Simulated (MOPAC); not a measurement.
## Run report: C$_{3}$H$_{6}$O$_{2}$ (charge +1), geometry relaxation (part 1 of 3)

The run: geometry relaxation of C$_{3}$H$_{6}$O$_{2}$, charge +1, multiplicity 2. Method and program: PM6-DH+, unrestricted, dispersion DH+ (MOPAC 23.2.5).

The geometry was optimised with PM6-DH+.

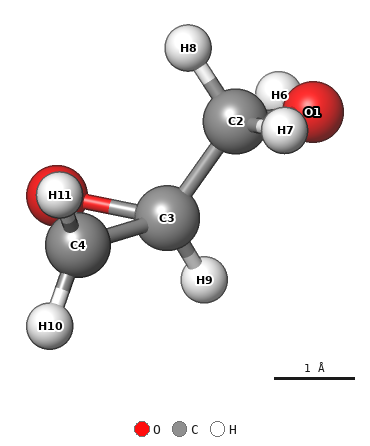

The starting structure (ball-and-stick view, seen at a tilt; atoms are numbered from 1 in the order of the input). Bond lengths as drawn: C–C 1.50 to 1.52 Å, C–H 1.09 to 1.11 Å, C–O 1.43 to 1.46 Å and H–O 0.98 Å.

**Summary**

| quantity | value |
| --- | --- |
| outcome | converged |
| total energy | −37.521918 hartree |
| dispersion energy | −0.000646 hartree |
| heat of formation | 167.26 kcal/mol |
| basis functions | 26 |
| largest force | 0.001 eV/Å |
| ⟨S²⟩ | 0.790 |
| hardware | 1 thread of Intel Xeon @ 2.50GHz (Skylake/Cascade Lake), 192 GiB of memory available, shared host |
| peak memory | 0.069 GiB |

**Remarks**

MOPAC's energies along a path are heats of formation.

**Input file (calc.mop)**
```
PM6-DH+ DISP CHARGE=1 CYCLES=300 DOUBLET UHF GNORM=0.05 AUX(PRECISION=6) T=10M THREADS=1
C3H6O2

O -1.025933 1 0.534977 1 1.884359 1
C -0.776613 1 -0.239521 1 0.708253 1
C 0.485012 1 0.251467 1 0.026258 1
C 0.959053 1 -0.379808 1 -1.251253 1
O 0.282094 1 0.916343 1 -1.262001 1
H -1.263489 1 1.456057 1 1.640405 1
H -0.652727 1 -1.266529 1 1.107509 1
H -1.654011 1 -0.198997 1 0.035300 1
H 1.191667 1 0.770640 1 0.685108 1
H 2.009092 1 -0.339579 1 -1.533420 1
H 0.397094 1 -1.181229 1 -1.724890 1
```

Launch command:
```bash
mopac calc.mop
```

**What the program printed**
```
MOPAC v23.2.5
PM6-DH+ CALCULATION RESULTS

 *  PM6-DH+    - CORRECT DISPERSION AND HYDROGEN BOND TERMS USING PM6-DH+
 *  DOUBLET    - SPIN STATE DEFINED AS A DOUBLET
 *  UHF        - UNRESTRICTED HARTREE-FOCK CALCULATION
 *
 *
 *
 *                 CHARGE ON SYSTEM = +1
 *
 *
 *
 *  THREADS=1  - MULTI-THREADING NOT USED
 *  CYCLES=    - DO A MAXIMUM OF 300 STEPS
 *  GNORM      - EXIT WHEN GRADIENT NORM DROPS BELOW 0.050
 *  AUX        - OUTPUT AUXILIARY INFORMATION
 *  DISP       - PRINT DISPERSION AND HYDROGEN BOND ENERGIES
PM6-DH+ DISP CHARGE=1 CYCLES=300 DOUBLET UHF GNORM=0.05 AUX(PRECISION=6) T=10M THREADS=1
 C3H6O2

   ATOM   CHEMICAL          X               Y               Z
  NUMBER   SYMBOL      (ANGSTROMS)     (ANGSTROMS)     (ANGSTROMS)

     1       O         -1.02593300  *   0.53497700  *   1.88435900  *
     2       C         -0.77661300  *  -0.23952100  *   0.70825300  *
     3       C          0.48501200  *   0.25146700  *   0.02625800  *
     4       C          0.95905300  *  -0.37980800  *  -1.25125300  *
     5       O          0.28209400  *   0.91634300  *  -1.26200100  *
     6       H         -1.26348900  *   1.45605700  *   1.64040500  *
     7       H         -0.65272700  *  -1.26652900  *   1.10750900  *
     8       H         -1.65401100  *  -0.19899700  *   0.03530000  *
     9       H          1.19166700  *   0.77064000  *   0.68510800  *
    10       H          2.00909200  *  -0.33957900  *  -1.53342000  *
    11       H          0.39709400  *  -1.18122900  *  -1.72489000  *

          CARTESIAN COORDINATES

    NO.       ATOM           X           Y           Z

     1         O         -1.0259      0.5350      1.8844
     2         C         -0.7766     -0.2395      0.7083
     3         C          0.4850      0.2515      0.0263
     4         C          0.9591     -0.3798     -1.2513
     5         O          0.2821      0.9163     -1.2620
     6         H         -1.2635      1.4561      1.6404
     7         H         -0.6527     -1.2665      1.1075
     8         H         -1.6540     -0.1990      0.0353
     9         H          1.1917      0.7706      0.6851
    10         H          2.0091     -0.3396     -1.5334
    11         H          0.3971     -1.1812     -1.7249

 "Third-Generation Hydrogen-Bonding Corrections for Semiempirical QM Methods and Force Fields"

           Empirical Formula: C3 H6 O2  =    11 atoms

      MOLECULAR POINT GROUP   :   C1

 DOUBLET STATE CALCULATION

          UHF CALCULATION, NO. OF ALPHA ELECTRONS =   15
                           NO. OF BETA  ELECTRONS =   14

          Geometry optimization using EF

          DIAGONAL MATRIX USED AS START HESSIAN
```

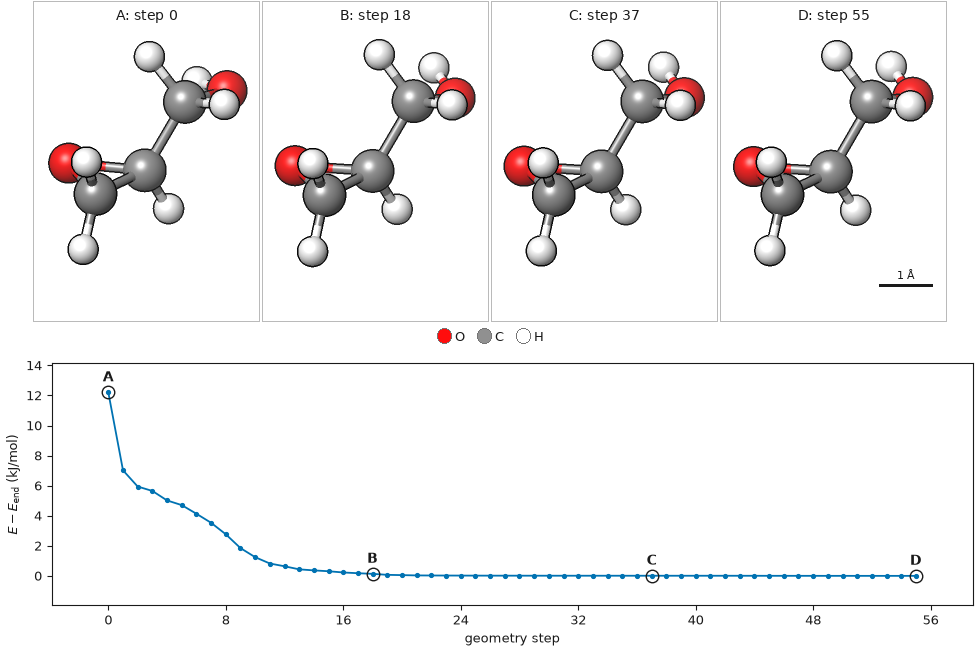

Frames of the relaxation (ball-and-stick view, seen at a tilt) above the curves, on which the letters mark them (steps are counted from 0).

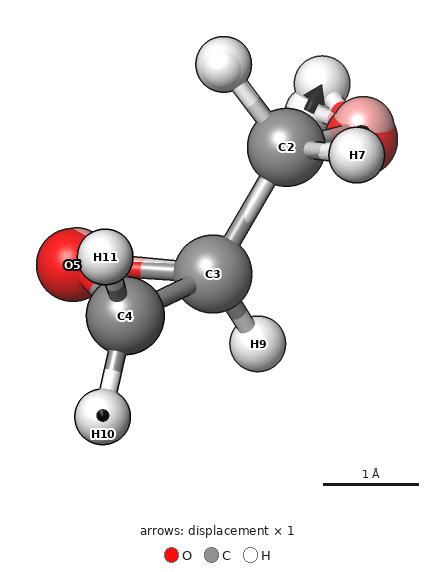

Start (faint) and end (solid) with the displacements as black arrows, at true length (ball-and-stick view, seen at a tilt). The two geometries are laid on each other by the best rigid fit. The energy falls by 12.2 kJ/mol in 55 geometry steps. The largest force component goes from 0.94 to 0.00087 eV/Å. The atom that moves furthest after the best rigid fit is H6 (0.32 Å). By element the largest moves are H 0.32 Å, O 0.14 Å, C 0.06 Å. Among the contacts that change: O1–C2 1.430 → 1.400 Å, C2–C3 1.516 → 1.543 Å, C3–O5 1.464 → 1.486 Å, C3–H9 1.097 → 1.118 Å. Among the angles that change: C3–C2–H7 111.7° → 107.1°, O1–C2–H8 110.0° → 113.7°, H10–C4–H11 114.4° → 110.9°. (Atoms are counted from 1 in the order of the input.)

```
 CYCLE:     1 TIME:   0.016 TIME LEFT: 10.00M  GRAD.:    57.210 HEAT:  170.1744
 CYCLE:     2 TIME:   0.008 TIME LEFT: 10.00M  GRAD.:    24.591 HEAT:  168.9361
 CYCLE:     3 TIME:   0.008 TIME LEFT: 10.00M  GRAD.:    17.286 HEAT:  168.6782
 CYCLE:     4 TIME:   0.004 TIME LEFT: 10.00M  GRAD.:    23.624 HEAT:  168.6080
 CYCLE:     5 TIME:   0.008 TIME LEFT: 10.00M  GRAD.:    12.852 HEAT:  168.4573
 CYCLE:     6 TIME:   0.004 TIME LEFT: 10.00M  GRAD.:    12.317 HEAT:  168.3830
 CYCLE:     7 TIME:   0.004 TIME LEFT: 10.00M  GRAD.:     8.193 HEAT:  168.2456
 CYCLE:     8 TIME:   0.004 TIME LEFT: 10.00M  GRAD.:     7.421 HEAT:  168.1017
 CYCLE:     9 TIME:   0.004 TIME LEFT: 10.00M  GRAD.:     6.851 HEAT:  167.9193
 CYCLE:    10 TIME:   0.004 TIME LEFT: 10.00M  GRAD.:     5.997 HEAT:  167.6997
 CYCLE:    11 TIME:   0.004 TIME LEFT: 10.00M  GRAD.:    13.191 HEAT:  167.5555
 CYCLE:    12 TIME:   0.004 TIME LEFT: 10.00M  GRAD.:     6.676 HEAT:  167.4548
 CYCLE:    13 TIME:   0.004 TIME LEFT: 10.00M  GRAD.:     4.386 HEAT:  167.4106
 CYCLE:    14 TIME:   0.004 TIME LEFT: 10.00M  GRAD.:     4.670 HEAT:  167.3620
 CYCLE:    15 TIME:   0.004 TIME LEFT: 10.00M  GRAD.:     3.554 HEAT:  167.3453
 CYCLE:    16 TIME:   0.000 TIME LEFT: 10.00M  GRAD.:     2.492 HEAT:  167.3317
 CYCLE:    17 TIME:   0.008 TIME LEFT: 10.00M  GRAD.:     2.238 HEAT:  167.3121
 CYCLE:    18 TIME:   0.004 TIME LEFT: 10.00M  GRAD.:     3.002 HEAT:  167.3004
 CYCLE:    19 TIME:   0.000 TIME LEFT: 10.00M  GRAD.:     2.403 HEAT:  167.2904
 CYCLE:    20 TIME:   0.008 TIME LEFT: 10.00M  GRAD.:     2.775 HEAT:  167.2747
 CYCLE:    21 TIME:   0.004 TIME LEFT: 10.00M  GRAD.:     1.595 HEAT:  167.2701
 CYCLE:    22 TIME:   0.004 TIME LEFT: 10.00M  GRAD.:     1.483 HEAT:  167.2655
 CYCLE:    23 TIME:   0.004 TIME LEFT: 10.00M  GRAD.:     0.695 HEAT:  167.2643
 CYCLE:    24 TIME:   0.004 TIME LEFT: 10.00M  GRAD.:     0.531 HEAT:  167.2636
 CYCLE:    25 TIME:   0.004 TIME LEFT: 10.00M  GRAD.:     0.636 HEAT:  167.2628
 CYCLE:    26 TIME:   0.000 TIME LEFT: 10.00M  GRAD.:     0.541 HEAT:  167.2623
 CYCLE:    27 TIME:   0.004 TIME LEFT: 10.00M  GRAD.:     0.320 HEAT:  167.2617
 CYCLE:    28 TIME:   0.004 TIME LEFT: 10.00M  GRAD.:     0.259 HEAT:  167.2615
 CYCLE:    29 TIME:   0.004 TIME LEFT: 10.00M  GRAD.:     0.238 HEAT:  167.2612
 CYCLE:    30 TIME:   0.004 TIME LEFT: 10.00M  GRAD.:     0.194 HEAT:  167.2610
 CYCLE:    31 TIME:   0.004 TIME LEFT: 10.00M  GRAD.:     0.307 HEAT:  167.2608
 CYCLE:    32 TIME:   0.004 TIME LEFT: 10.00M  GRAD.:     0.184 HEAT:  167.2607
 CYCLE:    33 TIME:   0.004 TIME LEFT: 10.00M  GRAD.:     0.134 HEAT:  167.2606
 CYCLE:    34 TIME:   0.004 TIME LEFT: 10.00M  GRAD.:     0.098 HEAT:  167.2605
 CYCLE:    35 TIME:   0.004 TIME LEFT: 10.00M  GRAD.:     0.109 HEAT:  167.2605
 CYCLE:    36 TIME:   0.004 TIME LEFT: 10.00M  GRAD.:     0.082 HEAT:  167.2604
 CYCLE:    37 TIME:   0.004 TIME LEFT: 10.00M  GRAD.:     0.100 HEAT:  167.2604
 CYCLE:    38 TIME:   0.004 TIME LEFT: 10.00M  GRAD.:     0.145 HEAT:  167.2603
 CYCLE:    39 TIME:   0.004 TIME LEFT: 10.00M  GRAD.:     0.165 HEAT:  167.2603
 CYCLE:    40 TIME:   0.004 TIME LEFT: 10.00M  GRAD.:     0.096 HEAT:  167.2603
 CYCLE:    41 TIME:   0.004 TIME LEFT: 10.00M  GRAD.:     0.123 HEAT:  167.2602
 CYCLE:    42 TIME:   0.004 TIME LEFT: 10.00M  GRAD.:     0.161 HEAT:  167.2602
 CYCLE:    43 TIME:   0.000 TIME LEFT: 10.00M  GRAD.:     0.120 HEAT:  167.2601
 CYCLE:    44 TIME:   0.008 TIME LEFT: 10.00M  GRAD.:     0.245 HEAT:  167.2599
 CYCLE:    45 TIME:   0.000 TIME LEFT: 10.00M  GRAD.:     0.290 HEAT:  167.2597
 CYCLE:    46 TIME:   0.004 TIME LEFT: 10.00M  GRAD.:     0.266 HEAT:  167.2592
 CYCLE:    47 TIME:   0.004 TIME LEFT: 10.00M  GRAD.:     0.158 HEAT:  167.2591
 CYCLE:    48 TIME:   0.004 TIME LEFT: 10.00M  GRAD.:     0.151 HEAT:  167.2589
 CYCLE:    49 TIME:   0.004 TIME LEFT: 10.00M  GRAD.:     0.344 HEAT:  167.2587
 CYCLE:    50 TIME:   0.004 TIME LEFT: 10.00M  GRAD.:     0.275 HEAT:  167.2585
 CYCLE:    51 TIME:   0.004 TIME LEFT: 10.00M  GRAD.:     0.189 HEAT:  167.2585
 CYCLE:    52 TIME:   0.008 TIME LEFT: 10.00M  GRAD.:     0.172 HEAT:  167.2584
 CYCLE:    53 TIME:   0.000 TIME LEFT: 10.00M  GRAD.:     0.090 HEAT:  167.2583
 CYCLE:    54 TIME:   0.008 TIME LEFT: 10.00M  GRAD.:     0.054 HEAT:  167.2583
 CYCLE:    55 TIME:   0.000 TIME LEFT: 10.00M  GRAD.:     0.063 HEAT:  167.2583
 CYCLE:    56 TIME:   0.004 TIME LEFT: 10.00M  GRAD.:     0.049 HEAT:  167.2583

     GRADIENT =  0.04850 IS LESS THAN CUTOFF =  0.05000

 -------------------------------------------------------------------------------
 PM6-DH+ DISP CHARGE=1 CYCLES=300 DOUBLET UHF GNORM=0.05 AUX(PRECISION=6) T=10M THREADS=1
 C3H6O2

     GEOMETRY OPTIMISED USING EIGENVECTOR FOLLOWING (EF).
     SCF FIELD WAS ACHIEVED

                              PM6-DH+ CALCULATION

          FINAL HEAT OF FORMATION =        167.25828 KCAL/MOL =     699.80866 KJ/MOL

          TOTAL ENERGY            =     -23545.35910 KCAL/MOL = ELECTRONIC ENERGY + CORE-CORE REPULSION
          ENERGY OF ATOMS         =      23713.02260 KCAL/MOL
                              SUM =        167.66350 KCAL/MOL
          DISPERSION ENERGY       =         -0.40522 KCAL/MOL
                              SUM =        167.25828 KCAL/MOL = FINAL HEAT OF FORMATION

          TOTAL ENERGY            =      -1021.02341 EV
          ELECTRONIC ENERGY       =      -3351.83712 EV
          CORE-CORE REPULSION     =       2330.81371 EV
          COSMO AREA              =        111.03 SQUARE ANGSTROMS
          COSMO VOLUME            =         95.46 CUBIC ANGSTROMS

          GRADIENT NORM           =          0.04850          =       0.01462 PER ATOM
          IONIZATION POTENTIAL    =         15.638502 EV
          ALPHA SOMO LUMO (EV)    =        -15.831 -5.984
          BETA  SOMO LUMO (EV)    =        -15.639 -9.118
          NO. OF ALPHA ELECTRONS  =         15
          NO. OF BETA  ELECTRONS  =         14
          MOLECULAR WEIGHT        =         74.0792         POINT GROUP:  C1

          MOLECULAR DIMENSIONS (Angstroms)

            Atom       Atom       Distance
            H    10    H     6     5.20558
            O     5    H     7     3.03678
            H     8    H     9     2.78003

          SCF CALCULATIONS        =         61

          WALL-CLOCK TIME         =      0.246 SECONDS
          COMPUTATION TIME        =      0.192 SECONDS

   ATOM   CHEMICAL          X               Y               Z
  NUMBER   SYMBOL      (ANGSTROMS)     (ANGSTROMS)     (ANGSTROMS)

     1       O         -0.94848965  *   0.56385964  *   1.88364870  *
     2       C         -0.81138134  *  -0.20909604  *   0.72464763  *
     3       C          0.48305038  *   0.23807850  *   0.01441018  *
     4       C          0.96525261  *  -0.39386650  *  -1.25046408  *
     5       O          0.31743505  *   0.93076231  *  -1.28973018  *
     6       H         -1.60047438  *   1.30816949  *   1.76617225  *
     7       H         -0.63929009  *  -1.25604542  *   1.09745131  *
     8       H         -1.69638149  *  -0.17831763  *   0.06238442  *
     9       H          1.18216128  *   0.77012133  *   0.70520779  *
    10       H          2.03096204  *  -0.39361896  *  -1.55266353  *
    11       H          0.40668419  *  -1.19275038  *  -1.77365052  *

                             CARTESIAN COORDINATES

   1    O       -0.948489655     0.563859640     1.883648699
   2    C       -0.811381339    -0.209096035     0.724647633
   3    C        0.483050383     0.238078496     0.014410183
   4    C        0.965252606    -0.393866503    -1.250464076
   5    O        0.317435054     0.930762309    -1.289730181
   6    H       -1.600474380     1.308169492     1.766172245
   7    H       -0.639290093    -1.256045419     1.097451306
   8    H       -1.696381491    -0.178317635     0.062384417
   9    H        1.182161276     0.770121333     0.705207790
  10    H        2.030962042    -0.393618959    -1.552663531
  11    H        0.406684193    -1.192750379    -1.773650523

           Empirical Formula: C3 H6 O2  =    11 atoms

      MOLECULAR POINT GROUP   :   C1

          ALPHA EIGENVALUES
 -41.92681 -35.42231 -33.19939 -30.26259 -27.51205 -25.05039 -23.37320 -23.06669
 -22.08782 -20.90665 -20.00930 -19.46083 -18.85599 -17.40536 -15.83108  -5.98359
  -5.17954  -3.65036  -2.89141  -2.42687  -1.24090  -0.87153  -0.72408  -0.35493
   0.08647   0.91510

           BETA EIGENVALUES
 -38.66649 -35.24649 -31.74235 -29.83210 -27.09320 -23.99722 -22.49533 -22.21131
 -21.19360 -20.60893 -19.24937 -18.62309 -17.31322 -15.63850  -9.11767  -4.89562
  -4.84645  -3.63034  -2.84311  -2.38005  -1.15962  -0.84057  -0.68895  -0.34409
   0.08953   0.93669

              NET ATOMIC CHARGES AND DIPOLE CONTRIBUTIONS

  ATOM NO.   TYPE          CHARGE      No. of ELECS.   s-Pop       p-Pop
    1          O          -0.437986        6.4380     1.82122     4.61677
    2          C          -0.007217        4.0072     1.11026     2.89696
    3          C          -0.072927        4.0729     1.18308     2.88984
    4          C          -0.197400        4.1974     1.15233     3.04507
    5          O           0.257086        5.7429     1.93240     3.81051
    6          H           0.332832        0.6672     0.66717
    7          H           0.213412        0.7866     0.78659
    8          H           0.160158        0.8398     0.83984
    9          H           0.255394        0.7446     0.74461
   10          H           0.250381        0.7496     0.74962
   11          H           0.246267        0.7537     0.75373
 DIPOLE           X         Y         Z       TOTAL
 POINT-CHG.     1.365    -1.217    -3.741     4.165
 HYBRID        -0.172     0.940    -0.495     1.076
 SUM            1.193    -0.277    -4.236     4.410

          ATOMIC ORBITAL ELECTRON POPULATIONS

     Atom    s        px        py        pz
    1  O   1.82122   1.70252   1.51926   1.39500
    2  C   1.11026   0.95599   1.03543   0.90555
    3  C   1.18308   1.09884   0.93325   0.85775
    4  C   1.15233   1.14248   0.86742   1.03518
    5  O   1.93240   1.18725   1.23143   1.39184
    6  H   0.66717
    7  H   0.78659
    8  H   0.83984
    9  H   0.74461
   10  H   0.74962
   11  H   0.75373

                    (SZ)    =    0.500000
                    (S**2)  =    0.789894

          ATOMIC ORBITAL SPIN POPULATIONS

    Atom   Total    s     px     py     pz
         Atomic
    1  O  0.0350  0.001  0.016  0.012  0.006
    2  C  0.0375  0.000  0.021  0.009  0.008
    3  C -0.1135 -0.007 -0.002 -0.062 -0.043
    4  C -0.1122 -0.005 -0.004 -0.080 -0.023
    5  O  1.0736  0.011  0.684  0.255  0.124
    6  H -0.0026 -0.003
    7  H  0.0006  0.001
    8  H -0.0017 -0.002
    9  H  0.0288  0.029
   10  H  0.0268  0.027
   11  H  0.0276  0.028

 *                    *
 * JOB ENDED NORMALLY *
 *                    *

 TOTAL JOB TIME:             0.25 SECONDS

 == MOPAC DONE ==
```

**Trajectory as extended XYZ (Å, eV, eV/Å), 43 of the 56 frames kept, from step=0 to step=55**
```
11
Properties=species:S:1:pos:R:3:forces:R:3 step=0 energy=7.37946
O    -1.0259    0.5350    1.8844    0.4723  -0.6289  -0.6782
C    -0.7766   -0.2395    0.7083   -0.8651   0.7642   0.9394
C     0.4850    0.2515    0.0263    0.2715  -0.5804   0.0895
C     0.9591   -0.3798   -1.2513   -0.0047   0.0260   0.4721
O     0.2821    0.9163   -1.2620   -0.2395   0.7463  -0.6397
H    -1.2635    1.4561    1.6404   -0.2809   0.2542   0.0841
H    -0.6527   -1.2665    1.1075    0.1318  -0.2859   0.0778
H    -1.6540   -0.1990    0.0353   -0.1049  -0.0730  -0.0781
H     1.1917    0.7706    0.6851    0.2779   0.2792   0.3736
H     2.0091   -0.3396   -1.5334    0.4753  -0.0978  -0.2987
H     0.3971   -1.1812   -1.7249   -0.1336  -0.4041  -0.3418
```
